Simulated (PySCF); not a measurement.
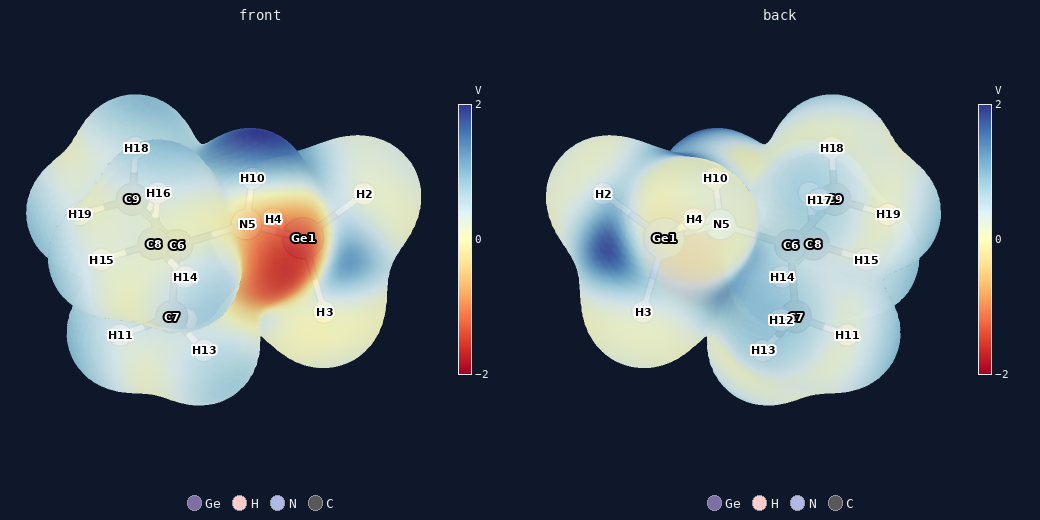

Figure 1: C$_{4}$H$_{13}$GeN (GeH3(NHtBu)). The electrostatic potential painted on the density surface at 0.004 e/bohr³, seen from the front and from behind; the colour scale runs from red (negative) to blue (positive).

Geometry: PBE0-D3(BJ)/def2-SVP.

Computed with CAM-B3LYP/def2-SVPD, SCF density, gas phase in PySCF 2.14.0.

Input

```
{"job": {"kind": "uv", "xc": "CAM-B3LYP", "basis": "def2-SVPD", "ip": false, "nstates": 15}, "charge": 0, "multiplicity": 1}
Ge     1.040196     1.401067     1.701654
H      0.677132     1.624956     3.180603
H      2.517706     0.990055     1.577904
H      0.838982     2.724133     0.918679
N     -0.042396     0.023129     1.148373
C     -0.247311    -0.354914    -0.249490
C      1.104357    -0.382718    -0.960418
C     -0.857242    -1.758052    -0.264195
C     -1.187581     0.622294    -0.968255
H     -0.913976    -0.014292     1.670273
H      0.988279    -0.724305    -1.999407
H      1.562735     0.619573    -0.996131
H      1.800231    -1.060216    -0.444223
H     -0.191027    -2.468072     0.247109
H     -1.030941    -2.110047    -1.292841
H     -1.827165    -1.765284     0.259792
H     -0.769220     1.641044    -0.966204
H     -2.166108     0.657883    -0.462991
H     -1.359401     0.327217    -2.015651
```

Launched as:

```sh
OMP_NUM_THREADS=1 python probes_run.py task.json out
```

Q: Describe the electrostatic potential map.

A: The most negative region (about −1.6 V) lies over N5, the most positive (about +1.9 V) over Ge1 and H10. N5 is a likely acceptor of a hydrogen bond.

Q: What dipole moment does the calculation give?

A: Its dipole moment is 0.86 D.

Run time: the TDDFT CAM-B3LYP/def2-SVPD run behind this (19 atoms in its input) took 1.9 min of wall time on one thread of Arm Neoverse V1, with a peak memory of 1.3 GiB. The host was shared with other jobs.
